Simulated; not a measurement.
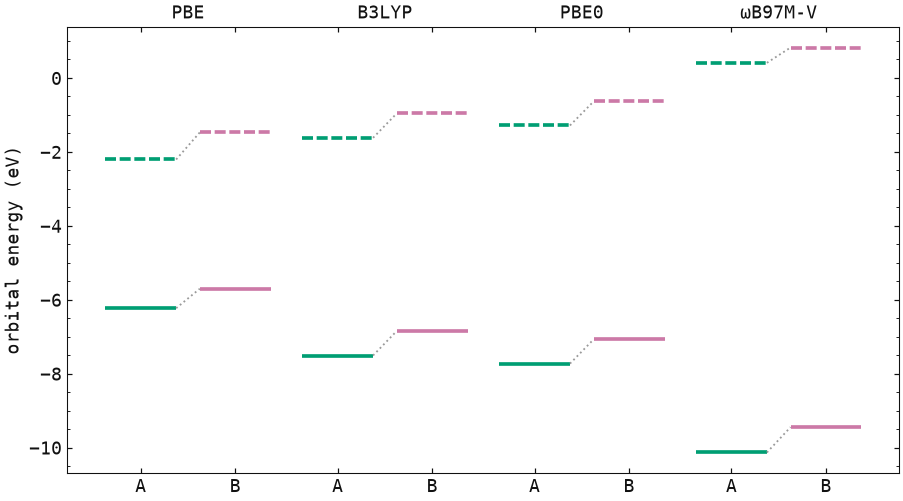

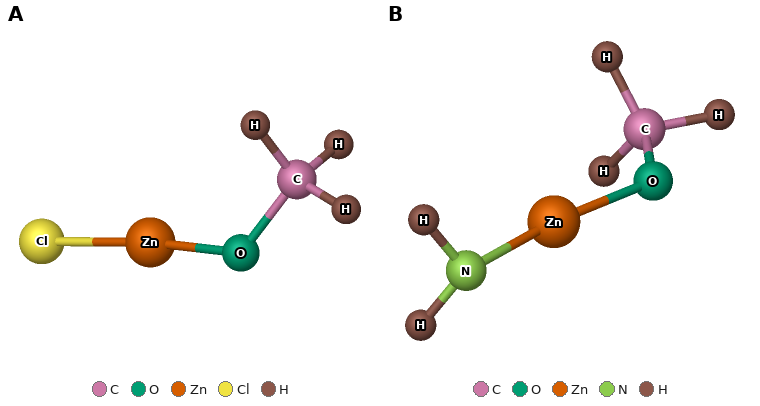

One change: A, CH₃ClOZn (SMILES C[O][Zn][Cl]), becomes B, CH₅NOZn (SMILES C[O][Zn][NH2]). Cl on Zn is replaced by NH₂. HOMO (solid) and LUMO (dashed) computed in def2-TZVPP at PBE0-D4/def2-TZVP geometries, both minima by their frequencies, gas phase. Empty levels above zero depend strongly on the basis.

What does the change do to HOMO and LUMO?

Answer. PBE: the HOMO rises by 0.53 eV, the LUMO rises by 0.73 eV, and the separation goes from 4.02 to 4.23 eV. B3LYP: the HOMO rises by 0.66 eV, the LUMO rises by 0.66 eV, and the separation goes from 5.89 to 5.89 eV. PBE0: the HOMO rises by 0.66 eV, the LUMO rises by 0.65 eV, and the separation goes from 6.44 to 6.44 eV. ωB97M-V: the HOMO rises by 0.69 eV, the LUMO rises by 0.41 eV, and the separation goes from 10.54 to 10.27 eV.

Do the functionals agree on the effect?

Answer. They agree on the direction for both levels; the HOMO shift lies between 0.53 and 0.69 eV and the LUMO shift between 0.41 and 0.73 eV, while the separations themselves differ by up to 6.5 eV between functionals.

Known limits of this run: one conformer of each flexible molecule.
